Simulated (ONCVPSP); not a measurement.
# Pseudopotential generation for arsenic: ONCV, PBEsol

Do these settings give a usable potential? It is generated, then checked for transferability, scattering, ghosts and hardness.

Program: ONCVPSP 4.0.1. Reference atom: PBEsol, scalar-relativistic, spherical and spin-unpolarised. All values are calculated.

### Step 1. Settings

Typed settings, in words:

```json
{
 "element": "arsenic (As, Z = 33)",
 "type": "optimised norm-conserving Vanderbilt (ONCV)",
 "frozen core": "[Ar]",
 "valence charge": "15",
 "reference configuration": "3d10 4s2 4p3",
 "partial waves": "4s: rc 1.70 bohr, ncon 4, nbas 8, qcut 4.5 1/bohr, 2 projectors, debl 3 Ha; 4p: rc 1.80 bohr, ncon 4, nbas 7, qcut 4.8 1/bohr, 1 projector; 3d: rc 0.95 bohr, ncon 4, nbas 8, qcut 19.9 1/bohr, 2 projectors, debl 2 Ha",
 "local potential": "polynomial inside 0.65 bohr (lpopt 5, dvloc0 6 Ha)",
 "core correction": "Teter function, fcfact 4.25, rcfact 1.65"
}
```

The nodes and maxima of the atom's own shells, from an earlier all-electron run, set the scale for the radii.

All-electron outer shells of the reference configuration (PBEsol, scalar-relativistic, ld1.x):

```
shell  level (eV)  outermost node (bohr)  outermost maximum (bohr)
   3s     -189.91                   0.25                      0.52
   3p     -133.47                   0.22                      0.52
   3d      -40.64                      –                      0.47
   4s      -14.50                   0.73                      1.61
   4p       -5.20                   0.78                      1.97
```

### Step 2. Generating the potential

Contents of As.dat:

```
# ATOM AND REFERENCE CONFIGURATION
# atsym  z   nc   nv     iexc    psfile
  As 33.00    5    3  -116133      upf
#
#   n    l    f
    1    0    2.00
    2    0    2.00
    2    1    6.00
    3    0    2.00
    3    1    6.00
    3    2   10.00
    4    0    2.00
    4    1    3.00
#
# PSEUDOPOTENTIAL AND OPTIMIZATION
# lmax
    2
#
#   l,   rc,      ep,       ncon, nbas, qcut
    0    1.70    0.00    4    8    4.50
    1    1.80    0.00    4    7    4.80
    2    0.95    0.00    4    8   19.90
#
# LOCAL POTENTIAL
# lloc, lpopt,  rc(5),   dvloc0
    4    5    0.65    6.00
#
# VANDERBILT-KLEINMAN-BYLANDER PROJECTORs
# l, nproj, debl
    0    2    3.00
    1    1    1.40
    2    2    2.00
#
# MODEL CORE CHARGE
# icmod, fcfact, rcfact
    3    4.25    1.65
#
# LOG DERIVATIVE ANALYSIS
# epsh1, epsh2, depsh
   -3.00    5.00    0.02
#
# OUTPUT GRID
# rlmax, drl
    6.00    0.01
#
# TEST CONFIGURATIONS
# ncnf
    4
# nvcnf
#   n    l    f
    3
    3    2   10.00
    4    0    2.00
    4    1    2.00
#
    3
    3    2   10.00
    4    0    2.00
    4    1    1.00
#
    3
    3    2   10.00
    4    0    2.00
    4    1    0.00
#
    3
    3    2   10.00
    4    0    2.00
    4    1    2.50
#
```

The run is started by

```bash
$ oncvpsp.x < As.dat > As.out
```

The output, As.out (without the consistency checks and plot data):

```text
ONCVPSP  (Optimized Norm-Conservinng Vanderbilt PSeudopotential)
scalar-relativistic version 4.0.1

#   n    l    f        energy (Ha)
    1    0    2.00    -4.3033646E+02
    2    0    2.00    -5.4593339E+01
    2    1    6.00    -4.7884185E+01
    3    0    2.00    -6.9789104E+00
    3    1    6.00    -4.9048089E+00
    3    2   10.00    -1.4935959E+00
    4    0    2.00    -5.3298506E-01
    4    1    3.00    -1.9096982E-01

Reference configufation results
  iterations    24
  all-electron total energy (Ha)   -2.25920662D+03

Begin loop to  construct optimized pseudo wave functions
and semi-local pseudopoentials for all angular momenta

   Wellstate for l =  0  n =  6
     eigenvalue =   2.4670
     asymptotic potential =   2.9670
     half-point radius =  3.4405

Calculating optimized projector #   1

 for l=   0

    Fraction of norm inside rc  0.415728
    Optimizing pswf for qcut=   4.50 a_B^-1,  ecut=  10.14 Ha
    Residual kinetic energy error=  6.19D-04 Ha

    Energy error per electron        Cutoff
         Ha          eV             Ha
         0.01000     0.27211        6.75
         0.00100     0.02721        9.54
         0.00010     0.00272       31.30
         0.00001     0.00027       58.23

Calculating optimized projector #   2

 for l=   0

    Fraction of norm inside rc  0.100035
    Optimizing pswf for qcut=   4.50 a_B^-1,  ecut=  10.14 Ha
    Residual kinetic energy error=  2.32D-03 Ha

    Energy error per electron        Cutoff
         Ha          eV             Ha
         0.01000     0.27211        8.62
         0.00100     0.02721       11.69
         0.00010     0.00272       32.20
         0.00001     0.00027       57.40

Calculating optimized projector #   1

 for l=   1

    Fraction of norm inside rc  0.257998
    Optimizing pswf for qcut=   4.80 a_B^-1,  ecut=  11.52 Ha
    Residual kinetic energy error=  1.60D-04 Ha

    Energy error per electron        Cutoff
         Ha          eV             Ha
         0.01000     0.27211        2.58
         0.00100     0.02721        8.58
         0.00010     0.00272       12.48
         0.00001     0.00027       37.23

   Wellstate for l =  2  n =  4
     eigenvalue =   0.5064
     asymptotic potential =   1.0064
     half-point radius =  3.6137

Calculating optimized projector #   1

 for l=   2

    Fraction of norm inside rc  0.818272
    Optimizing pswf for qcut=  19.92 a_B^-1,  ecut= 198.38 Ha
    Residual kinetic energy error=  1.78D-08 Ha

    Energy error per electron        Cutoff
         Ha          eV             Ha
         0.01000     0.27211      115.97
         0.00100     0.02721      137.49
         0.00010     0.00272      154.49
         0.00001     0.00027      169.21

Calculating optimized projector #   2

 for l=   2

    Fraction of norm inside rc  0.036168
    Optimizing pswf for qcut=  19.92 a_B^-1,  ecut= 198.38 Ha
    Residual kinetic energy error=  4.56D-09 Ha

    Energy error per electron        Cutoff
         Ha          eV             Ha
         0.01000     0.27211       90.84
         0.00100     0.02721      118.17
         0.00010     0.00272      140.66
         0.00001     0.00027      158.76

Construct Vanderbilt / Kleinmman-Bylander projectors

B matrix Hermiticity error, ll=   0
   1   2   -2.1263E-04

  Orthonormal projector coefficients  1.3548E+01  1.0846E+00

B matrix Hermiticity error, ll=   2
   1   2    2.6196E-04

  Orthonormal projector coefficients -2.0512E+01 -5.3765E+00

Model core correction analysis
  based on d2Exc/dn_idn_j

d2excae - all-electron derivatives

   -3.582505D-02   -6.031872D-03   -3.006464D-03
   -6.031519D-03   -3.106488D-02   -2.420341D-02
   -3.006420D-03   -2.420363D-02   -2.482947D-02

d2excps - pseudofunction derivatives with no core correction

   -5.785657D-02   -6.528185D-03   -3.022872D-03
   -6.527828D-03   -3.181345D-02   -2.457832D-02
   -3.022864D-03   -2.457876D-02   -2.497026D-02

rms 2nd derivative error    7.354080E-03

rmatch, rhocmatch    0.3792   93.6246

Teter function model core charge with specified parameters

d2excps - pseudofunction derivatives with core correction

   -4.367246D-02   -6.465515D-03   -2.997665D-03
   -6.465152D-03   -3.181137D-02   -2.457760D-02
   -2.997655D-03   -2.457804D-02   -2.497005D-02

rms 2nd derivative error    2.641871E-03

Pseudoatom total energy -110.652048

Diagnostic tests using Vanderbilt-Kleinman-Bylander pseudopotentials
  1 or more projectors used as specified by nproj input data

   l    rcore       rmatch      e in        delta e   norm test  slope test

   0   1.7018865   1.7535594  -0.5329851  -0.0000033   1.0000448   1.0000715
   0   1.7018865   1.7535594   2.4670149   0.0000078   1.0002763   1.0002763

   1   1.8068013   1.8616597  -0.1909698   0.0000003   1.0000025   0.9999837

   2   0.9526348   0.9815589  -1.4935959  -0.0000321   1.0002408   1.0002738
   2   0.9526348   0.9815589   0.5064041  -0.0000130   1.0004611   1.0004611

 Testing for bound ghosts
   n   l    E NL Schr. Eq   E Basis Diag.   E Cutoff

       0                       -7.298802     90.07  WARNING - GHOST(-)
   1   0       -0.532988       -0.529668     90.07

       1                       -0.979448     46.74  WARNING - GHOST(-)
   2   1       -0.190969       -0.176405     46.74

   3   2       -1.493628       -1.491878    380.10

 Testing for highly-localized positive-energy ghosts
       l    <radius>/rc     E Basis Diag.   E Cutoff

Test configuration 0

   n   l     f        eae           eps        diff
   1   0  2.0000 -430.33645609
   2   0  2.0000  -54.59333899
   2   1  6.0000  -47.88418540
   3   0  2.0000   -6.97891045
   3   1  6.0000   -4.90480894
   3   2 10.0000   -1.49359592   -1.49362800   -3.21D-05
   4   0  2.0000   -0.53298506   -0.53298832   -3.27D-06
   4   1  3.0000   -0.19096982   -0.19096949    3.27D-07

    Total energies and differences
      AE_ref= -2.25920662D+03  AE_tst= -2.25920662D+03  dif=  0.00D+00
      PS_ref= -1.10652048D+02  PS_tst= -1.10652048D+02  dif= -2.84D-14
      PSP excitation error=  2.84D-14

Test configuration 1

   n   l     f        eae           eps        diff
   1   0  2.0000 -430.70007122
   2   0  2.0000  -54.95402540
   2   1  6.0000  -48.24525576
   3   0  2.0000   -7.33851464
   3   1  6.0000   -5.26437289
   3   2 10.0000   -1.85242548   -1.85176283    6.63D-04
   4   0  2.0000   -0.85928805   -0.85964286   -3.55D-04
   4   1  2.0000   -0.49084431   -0.49106318   -2.19D-04

    Total energies and differences
      AE_ref= -2.25920662D+03  AE_tst= -2.25887006D+03  dif=  3.37D-01
      PS_ref= -1.10652048D+02  PS_tst= -1.10315333D+02  dif=  3.37D-01
      PSP excitation error= -1.55D-04

Test configuration 2

psatom: WARNING lschvkbb convergence error n,l,iter=   2   1  48
ea(ii),et,emin,emax -7.508379E-01 -7.670711E-01 -7.670711E-01 -7.670711E-01
run_config: WARNING for fully non-local PS atom, stg. 1
 WARNING no output for configuration 3

Test configuration 3

psatom: WARNING lschvkbb convergence error n,l,iter=   2   1  33
ea(ii),et,emin,emax -7.448686E-01 -7.693426E-01 -7.693426E-01 -7.693426E-01
run_config: WARNING for fully non-local PS atom, stg. 1
 WARNING no output for configuration 4

Test configuration 4

   n   l     f        eae           eps        diff
   1   0  2.0000 -430.50826328
   2   0  2.0000  -54.76405495
   2   1  6.0000  -48.05504798
   3   0  2.0000   -7.14923565
   3   1  6.0000   -5.07512448
   3   2 10.0000   -1.66364365   -1.66358156    6.21D-05
   4   0  2.0000   -0.68935536   -0.68952495   -1.70D-04
   4   1  2.5000   -0.33446859   -0.33457301   -1.04D-04

    Total energies and differences
      AE_ref= -2.25920662D+03  AE_tst= -2.25907588D+03  dif=  1.31D-01
      PS_ref= -1.10652048D+02  PS_tst= -1.10521257D+02  dif=  1.31D-01
      PSP excitation error= -4.35D-05
```

It took 2.8 s on 1 thread of AMD EPYC 9R45, shared host.

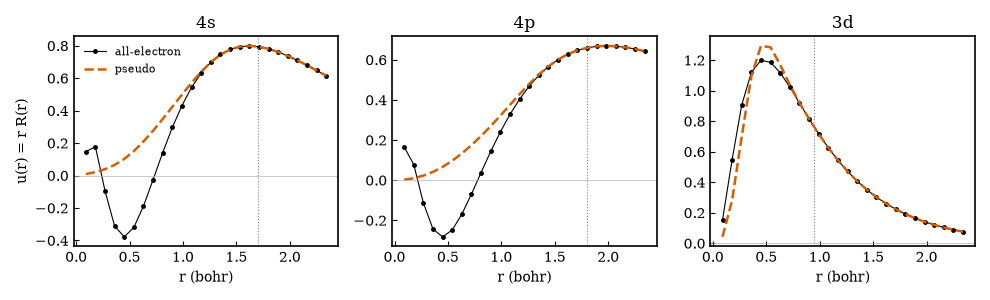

All-electron and pseudo partial waves (4s, 4p, 3d), with the matching radii dotted. The curves join 26 sampled radii, too few to resolve the innermost nodes.

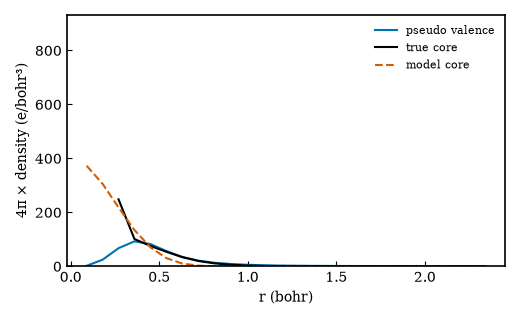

Valence density, true core and model core. The true core is left out near the nucleus, where the program caps it.

### Step 3. The configuration tests of the same run

2 tests gave no usable energy difference (3d10 4s2 4p1; 3d10 4s2 4p0).

Excitation and ionisation energies from 3d10 4s2 4p3, with the error of the potential.

```tsv
valence configuration	charge	ΔE all-electron (eV)	error AE − PS (meV)
3d10 4s2 4p2	+1	9.158	-4.2
3d10 4s2 4p2.5	+0.5	3.558	-1.2
```

### Step 4. Logarithmic derivatives

Taken from the files of the generation run. The phase is arctan(r·R′/R) of the radial function R, unwrapped, with energies in Ha. A pole is an energy at which the radial function vanishes at the test radius. The pseudo phase is shifted by a multiple of π to meet the all-electron one at the reference energy. Levels narrower than the energy grid can be missing from the poles. The last column is the largest difference on the grid between −0.5 and +0.5 Ha.

| channel | radius (bohr) | reference (Ha) | poles AE | poles PS | window around the reference with phases within 0.05 rad (Ha) | largest difference near zero (rad) |
| --- | --- | --- | --- | --- | --- | --- |
| s | 1.72 | -0.53 | 1.81 | 1.81 | below 5.0 | 0.000 |
| p | 1.83 | -0.19 | 2.15 | -0.97, 2.21 | -0.7 to 4.8 | 0.004 |
| d | 0.96 | -1.49 | 0.10 | 0.10 | the whole range | 0.000 |

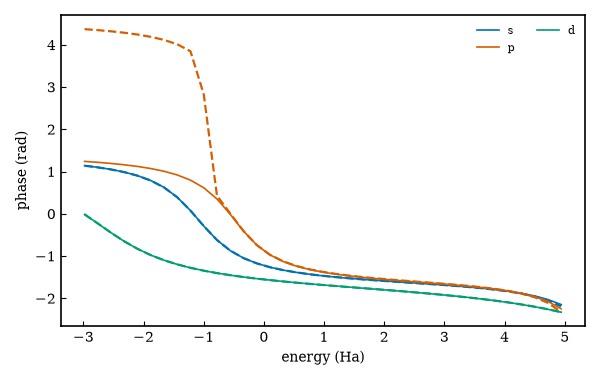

All-electron (solid) and pseudo (dashed) phases against energy.

### Step 5. Convergence and ghost test

From the same output: the cutoffs (Ha) at which the residual kinetic energy of the hardest occupied pseudo-wave falls to 1 and 0.1 mHa per electron are 137 Ha and 154 Ha.

The program's own ghost test: GHOST(-) flagged for s at -198.6 eV, p at -26.7 eV; no localised positive-energy state flagged.

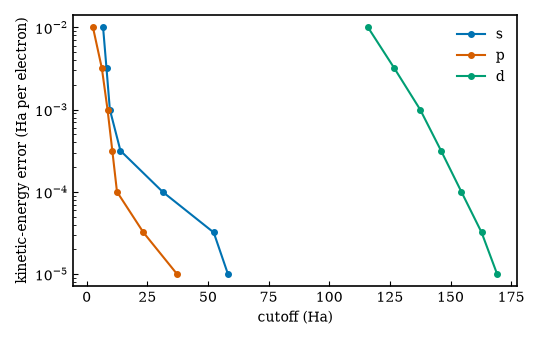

Convergence profile of the first projector's wave in each channel.

### Step 6. Results

```
                                                quantity                                          value
  cutoffs for 1 and 0.1 mHa per electron, occupied waves                              137 Ha and 154 Ha
                                            bound ghosts                s at -198.61 eV, p at -26.65 eV
                                          GHOST(+) flags                             none at low energy
                            largest test error (AE − PS)  -4.2 meV, for 3d10 4s2 4p2 (2 tests unsolved)
largest phase difference near zero energy, channels read                                      0.004 rad
 rms error of d²Exc/dn², without and with the model core                              7.35 and 2.64 mHa
```

**Reading.** A bound ghost (s, p) makes it unfit for use: electrons can fall into a state that the atom doesn't have. Close by lies the frozen 3s level (-189.9 eV). The worst unpolarised test, 3d10 4s2 4p2, is off by 4.2 meV on 9.2 eV; by total energies transferability rates as very good where solved. Atomic tests can pass in spite of a ghost, since they solve only for the levels asked. Of the tests 2 gave no usable energy difference, which is a warning in itself. The potential is very hard: the looser tolerance needs 137 Ha. At the looser tolerance the 3d wave is the slowest; 4s needs 10 Ha. Near zero energy the phases of the channels with partial waves agree within 0.004 rad. The pseudo curves have a pole with no partner nearby in the atom's: p at -0.97 Ha.
